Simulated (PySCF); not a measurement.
**Geometry relaxation, with input and output: SiH2**

System: SiH2.
Method: RKS PBE0-D4/def2-TZVP, density fitting (PySCF 2.14.0).

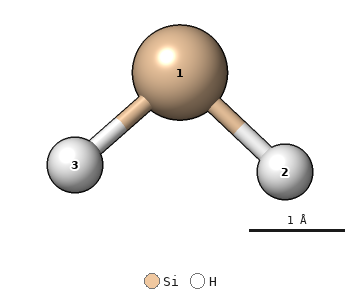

Figure 1. The starting structure (ball-and-stick view, seen at a tilt; atoms are numbered from 1 in the order of the input). Bond lengths as drawn: H–Si 1.53 Å.

Input:
```python
import json, numpy as np
from pyscf import gto, scf, dft, mp, cc
EV, BOHR = 27.211386245988, 0.529177210903
mol = gto.M(atom="""
Si -1.207827 -1.264517 -0.465263
H -1.131216 -0.453517 -1.760307
H -0.283466 -2.363738 -0.992010
""", basis="def2-tzvp", charge=0, spin=0, max_memory=7225, verbose=0)
def mean_field(mol, dm=None):
    mf = dft.RKS(mol, xc="pbe0").density_fit()
    mf.conv_tol = 1e-9; mf.grids.level = 4
    mf.kernel(dm0=dm)
    if not mf.converged: mf = mf.newton().run(mf.mo_coeff, mf.mo_occ)
    assert mf.converged
    return mf
def d4(mol):
    from pyscf.dispersion.dftd4 import DFTD4Dispersion
    real = gto.M(atom=[(mol.atom_pure_symbol(i), mol.atom_coord(i)) for i in range(3)], unit='B', charge=mol.charge, spin=None, basis='def2-svp', verbose=0)
    r = DFTD4Dispersion(real, xc="pbe0", atm=True).get_dispersion(grad=True); return r["energy"], r["gradient"]
def energy_and_gradient(mol, dm=None):
    mf = mean_field(mol, dm); e, g = d4(mol)
    return mf, (mf.e_tot + e) * EV, (mf.nuc_grad_method().kernel()[:3] + g) * EV / BOHR
out = {}
# rational-function steps on a BFGS-updated Hessian; the first Hessian (eV/A^2) comes from GFN2-xTB
H = np.load("h0.npy"); x = mol.atom_coords(unit="A").ravel(); dm = old = None; trust = 0.2; steps = []
for it in range(90):
    mol.set_geom_(x.reshape(-1, 3), unit="A"); mf, e, g = energy_and_gradient(mol, dm); g = g.ravel(); dm = mf.make_rdm1()
    print(f"relax step {it + 1}: E = {e:.6f} eV, largest force component {abs(g).max():.4f} eV/A", flush=True); steps.append([e, x.reshape(-1, 3).tolist(), (-g).reshape(-1, 3).tolist()])
    if abs(g).max() < 0.008: out['converged'] = True; break
    if old is not None:
        s, z = x - old[0], g - old[1]
        if s @ z > 1e-8: H = H + np.outer(z, z) / (s @ z) - np.outer(H @ s, H @ s) / (s @ H @ s)
        trust = max(0.03, trust / 2) if e > old[2] + 1e-4 else min(0.35, trust * 1.3)
    w, V = np.linalg.eigh(H); w = np.maximum(abs(w), 0.08); f = V.T @ g; M = np.diag(np.append(w, 0.0)); M[-1, :-1] = M[:-1, -1] = f
    dx = V @ (-f / (w - np.linalg.eigvalsh(M)[0])); big = np.linalg.norm(dx.reshape(-1, 3), axis=1).max(); dx *= min(1, trust / big)
    old = (x, g, e); x = x + dx
out.update(energy=e, forces=steps[-1][2], positions=steps[-1][1], steps=steps)
out['s2'] = mf.spin_square()[0]; out['nelec'] = mol.nelec
print(f"Total energy {out['energy']:.6f} eV, <S^2> {out['s2']:.4f}")
json.dump(out, open("out.json", "w"), default=float)
```

Hardware: 4 threads of Arm Neoverse V1, 23 GiB of memory available, shared host.

Run as:
```bash
OMP_NUM_THREADS=4 python run.py
```

What the program printed:
```
relax step 1: E = -7904.545380 eV, largest force component 0.1145 eV/A
relax step 2: E = -7904.548926 eV, largest force component 0.0110 eV/A
relax step 3: E = -7904.548940 eV, largest force component 0.0047 eV/A
```

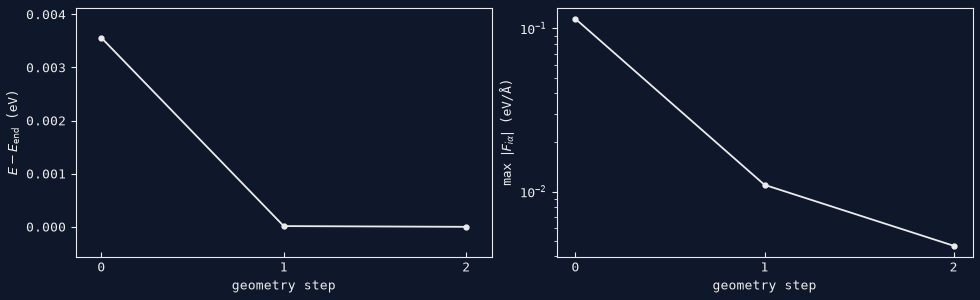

Figure 2. Progress of the relaxation, step by step (the first geometry is step 0 here and step 1 in the log).

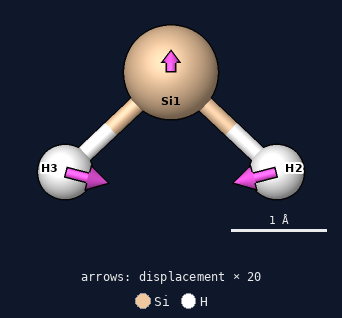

Figure 3. The starting structure with the displacements as pink arrows, magnified 20 times (ball-and-stick view, seen on its broad side). The two geometries are laid on each other by the best rigid fit. The energy falls by 0.004 eV in 2 geometry steps. Largest force component: 0.11 eV/Å at the start, 0.0047 eV/Å at the end. The largest moves after the best rigid fit, 0.024 Å, are those of H2 and H3. By element the largest moves are H 0.024 Å, Si 0.012 Å. Distances before and after: Si1–H2 1.530 → 1.525 Å. Among the angles that change: H2–Si1–H3 93.4° → 91.2°. (Atoms are counted from 1 in the order of the input.)

```
Total energy -7904.548940 eV, <S^2> 0.0000
```

Trajectory as extended XYZ (Å, eV, eV/Å), 3 frames, from step=1 to step=3:
```
3
Properties=species:S:1:pos:R:3:forces:R:3 step=1 energy=-7904.54538
Si   -1.2078   -1.2645   -0.4653   -0.0283   0.0096   0.0496
H    -1.1312   -0.4535   -1.7603    0.0625  -0.1145   0.0201
H    -0.2835   -2.3637   -0.9920   -0.0342   0.1050  -0.0698
3
Properties=species:S:1:pos:R:3:forces:R:3 step=2 energy=-7904.54893
Si   -1.2136   -1.2627   -0.4548    0.0044  -0.0018  -0.0072
H    -1.1198   -0.4734   -1.7579    0.0025  -0.0092   0.0073
H    -0.2890   -2.3456   -1.0049   -0.0068   0.0110  -0.0001
3
Properties=species:S:1:pos:R:3:forces:R:3 step=3 energy=-7904.54894
Si   -1.2137   -1.2627   -0.4548   -0.0028   0.0011   0.0047
H    -1.1191   -0.4747   -1.7576    0.0004   0.0014  -0.0029
H    -0.2897   -2.3444   -1.0053    0.0024  -0.0025  -0.0017
```

Key numbers:

```csv
quantity,value
outcome,converged
total energy,−7904.5489 eV
largest force (length of the vector) at the end,0.006 eV/Å
wall time,2.4 s (CPU time 5.7 s)
peak memory,0.47 GiB
```
